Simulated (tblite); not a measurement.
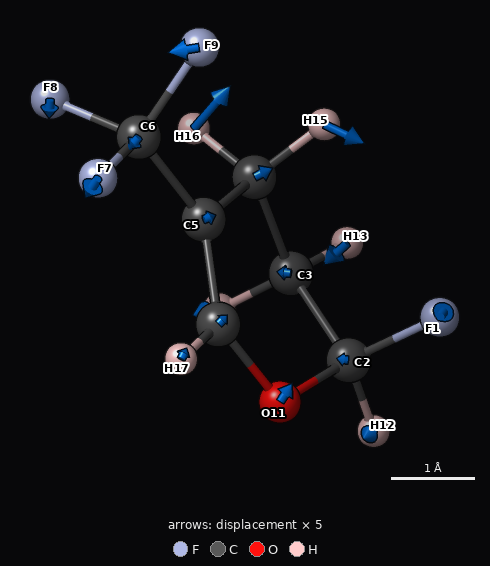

This is a relaxation of C$_{6}$H$_{6}$F$_{4}$O. The starting structure is drawn; blue arrows show the displacements, 5 times their true length. The two geometries are superimposed by the best rigid fit.

A ball-and-stick model, seen from a free direction.

Computed with GFN2-xTB geometry optimisation, gas phase (tblite). 

> Which element moves most?

Hydrogen: up to 0.15 Å, against 0.08 Å for fluorine.

> What happened in the run?

The atom that moves furthest after the best rigid fit is an H atom (0.15 Å). Largest moves by element: H 0.15 Å, F 0.08 Å, O 0.06 Å, C 0.05 Å. Near-neighbour distances that change, for instance: C–O 1.439 → 1.389 Å, C–F 1.352 → 1.379 Å, C–F 1.368 → 1.349 Å, C–F 1.357 → 1.339 Å. Bond angles that change, for instance: C–C–H 108.1° → 110.7°, F–C–H 108.4° → 106.1°, C–C–C 123.6° → 121.5°. After 56 geometry steps the energy has fallen by 0.102 eV. Cost: 0.39 s on 1 thread of Arm Neoverse V1 (shared host).
